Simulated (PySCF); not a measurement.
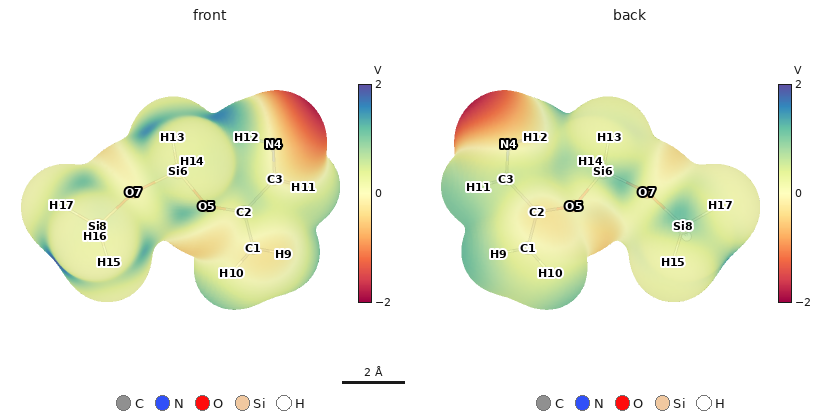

Figure 1: C$_{3}$H$_{9}$NO$_{2}$Si$_{2}$. The electrostatic potential painted on the density surface at 0.002 e/bohr³, seen from the front and from behind; the colour scale runs from red (negative) to blue (positive).

Geometry: GFN2-xTB.

Level of theory: CAM-B3LYP/def2-SVPD, SCF density, gas phase in PySCF 2.14.0.

```xyz
17

C    -2.0013    1.7023   -0.1250
C    -1.6246    0.4472    0.1435
C    -2.6372   -0.6116    0.2905
N    -2.4989   -1.8213    0.6000
O    -0.3204    0.1620    0.2904
Si    0.7002   -1.0829    0.4631
O     2.1605   -0.4316    0.3095
Si    3.3897    0.6216    0.2741
H    -3.0368    1.9593   -0.2444
H    -1.2753    2.4895   -0.2248
H    -3.6541   -0.2760    0.1071
H    -1.5442   -2.1277    0.7753
H     0.5745   -2.0456   -0.6257
H     0.6161   -1.6230    1.8169
H     2.8941    1.9054   -0.2198
H     3.8916    0.7302    1.6430
H     4.3590    0.0143   -0.6343
```

Where is the surface potential most negative and most positive?

The most negative region (about −1.8 V) lies over N4, the most positive (about +1.7 V) over Si8. N4 is a likely acceptor of a hydrogen bond.

What dipole moment does the calculation give?

Its dipole moment is 1.94 D.

Timing: the TDDFT CAM-B3LYP/def2-SVPD run behind this (17 atoms in its input) needed 94 s of wall time on one thread of Arm Neoverse V1, with a peak memory of 1.1 GiB. The host was shared with other jobs.
